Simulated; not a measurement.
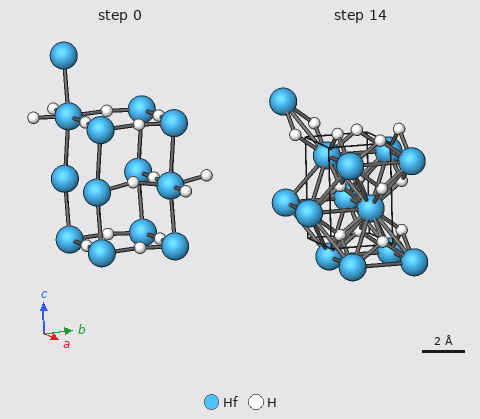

The structure of a crystal of HfH2 (a generated structure, set up in P1) (coarse preliminary run) before (left) and after (right) a relaxation, at one scale.

The picture is a ball-and-stick view of the cell of the calculation, seen slightly off an axis.

Method: DFT PBE, scalar-relativistic, plane waves, PAW. Set-up: plane-wave cutoff 420 eV; k-point mesh 6 × 6 × 4; occupations gaussian; smearing width 0.2 eV; no spin polarisation; cell and atoms relaxed; force threshold 0.025 eV/Å; at most 60 steps.

What changed between the two?

The run was cut off at its time limit before the relaxation converged, so the last structure is only a point on the way. After 14 geometry steps the energy has fallen by 884 meV per atom. The largest force component goes from 3 to 0.44 eV/Å. Pressure: −0.28 GPa at the start and −2.09 GPa at the end. A Hf atom moves most relative to the cell: 1.29 Å along [3 3 −2]. Largest moves by element: Hf 1.29 Å, H 1.09 Å. The drawn cell changes as follows: a 3.870 → 3.285 Å (−15.1 %), b 3.843 → 3.320 Å (−13.6 %), c 6.018 → 4.961 Å (−17.6 %), α 89.3° → 92.0°, β 91.4° → 89.3°, γ 89.7° → 96.7°; the volume changes by −40.0 %. Among the contacts that change: H–Hf 5.064 → 2.100 Å, H–Hf 4.973 → 2.011 Å, H–Hf 4.930 → 2.062 Å, Hf–Hf 6.075 → 3.325 Å. New bonds form: Hf–Hf (4.60 → 3.58 Å), Hf–Hf (4.79 → 3.45 Å), Hf–Hf (4.81 → 3.43 Å), Hf–Hf (4.82 → 3.53 Å). Among the angles between lasting bonds that change: H–Hf–H 175.3° → 102.5°, Hf–H–Hf 175.3° → 102.5°, Hf–Hf–Hf 169.3° → 97.3°. The space group stays P1 (No. 1).

Time and hardware: the PBE cell relaxation behind this (6 atoms in its input) was stopped at its time limit after 6.5 min of wall time on one thread of Arm Neoverse V2, with a peak memory of 0.49 GiB. Launch command: `dft run input.yaml --threads 1 --pin off --max-ram 2560MiB --backend cpu --events-out ev --progress --plain --runs-dir out`. The host was shared, so the time is rough. The program was a development build.
